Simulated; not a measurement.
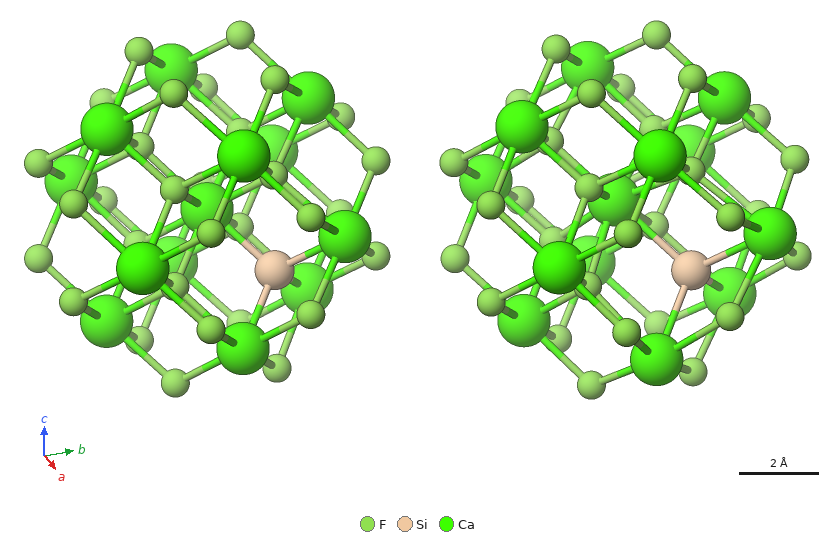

Two geometries of a defect cell of composition F63SiCa32, drawn at one scale. One is the start of a relaxation, the other its converged end. A ball-and-stick model of the atoms within 5.0 Å of the atom that moves most (axes of the cell of the calculation (origin shifted)), seen from a free direction.

These are results of DFT, PBEsol, PAW, plane waves, not measurements. (plane-wave cutoff 420 eV; k-point mesh 1 × 1 × 1; mesh shifted by (0.25, 0.25, 0.25); collinear spin; atoms relaxed in a fixed cell; force threshold 0.03 eV/Å; at most 80 steps)

### Which of the two is the end point?

The right one is the relaxed one. After 4 geometry steps the energy has fallen by 2.682 eV per cell of the calculation. Largest force component: 2.7 eV/Å at the start, 0.012 eV/Å at the end. The atom that moves furthest is a Ca atom (0.35 Å along [−1 −1 1]). By element the largest moves are Ca 0.35 Å, F 0.24 Å, Si 0.01 Å. The cell doesn't change. Some distances before and after: Ca–Si 2.324 → 2.668 Å, Ca–Si 2.352 → 2.670 Å, Ca–Si 2.375 → 2.669 Å, Ca–F 2.335 → 2.573 Å. Bond angles that change, for instance: Ca–F–Ca 110.1° → 119.7°, Ca–F–Ca 112.1° → 106.6°, Ca–F–Ca 110.1° → 105.2°. The program noted that the starting moments weren't kept.

The PBEsol relaxation behind this (96 atoms in its input) took 8.5 s of wall time on one NVIDIA GB200 GPU, with 8 threads of Arm Neoverse V2. Launch command: `dft run in.yaml --threads 8 --pin off --max-ram 118750MiB --runs-dir r --events-out ev --progress --plain --backend cuda --devices 0, --max-vram 170GiB`. The host was shared, so the time is rough. The program was a development build.
